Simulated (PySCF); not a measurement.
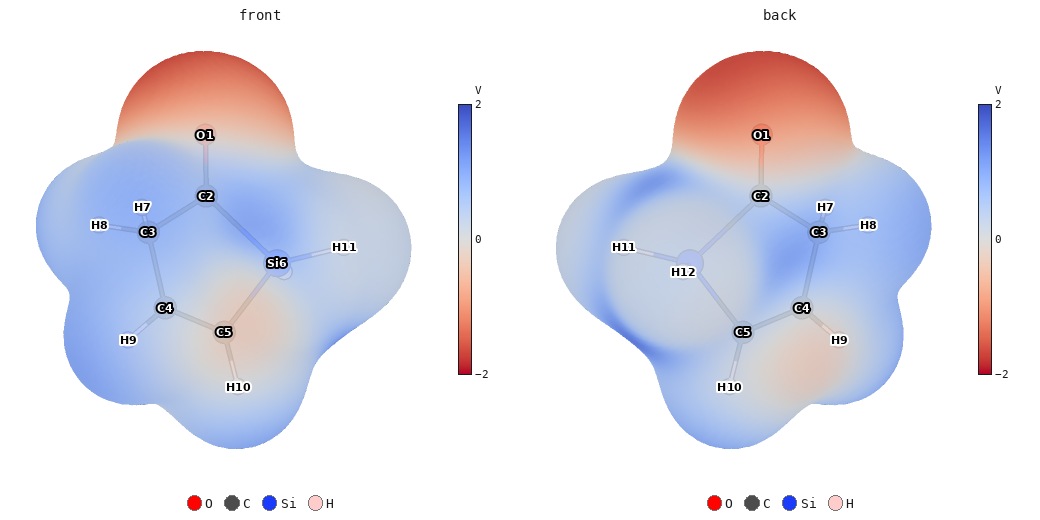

Figure. C4H6OSi. The molecular electrostatic potential painted on the density surface at 0.002 e/bohr³, seen from the front and from behind; red is negative and blue positive.

Geometry: GFN2-xTB.

Theory: PBE0/pcSseg-1, SCF density, gas phase, non-relativistic (PySCF).

| atom | x (Å) | y (Å) | z (Å) |
| --- | --- | --- | --- |
| O | -0.9863 | -1.9579 | 1.2181 |
| C | -0.4907 | -1.0259 | 0.6334 |
| C | -1.3027 | 0.1527 | 0.1194 |
| C | -0.3963 | 1.1301 | -0.5565 |
| C | 0.9079 | 0.8742 | -0.6209 |
| Si | 1.3695 | -0.7528 | 0.1933 |
| H | -2.0738 | -0.2120 | -0.5664 |
| H | -1.8320 | 0.6181 | 0.9569 |
| H | -0.8503 | 2.0212 | -0.9719 |
| H | 1.5858 | 1.5613 | -1.1019 |
| H | 1.8702 | -1.7788 | -0.7197 |
| H | 2.2000 | -0.6308 | 1.3902 |

> Which sites attract a positive test charge, and which a negative one?

A positive charge is drawn to the negative regions and a negative charge to the positive ones. The most negative region (about −1.6 V, or −37 kcal/mol for a unit charge) lies over O1, the most positive (about +1.4 V, or +32 kcal/mol for a unit charge) over Si6. O1 is a likely acceptor of a hydrogen bond.

The PBE0/pcSseg-1 NMR shielding run behind this (12 atoms in its input) needed 31 s of wall time on one thread of Arm Neoverse N1, with a peak memory of 0.68 GiB. The host was shared with other jobs.
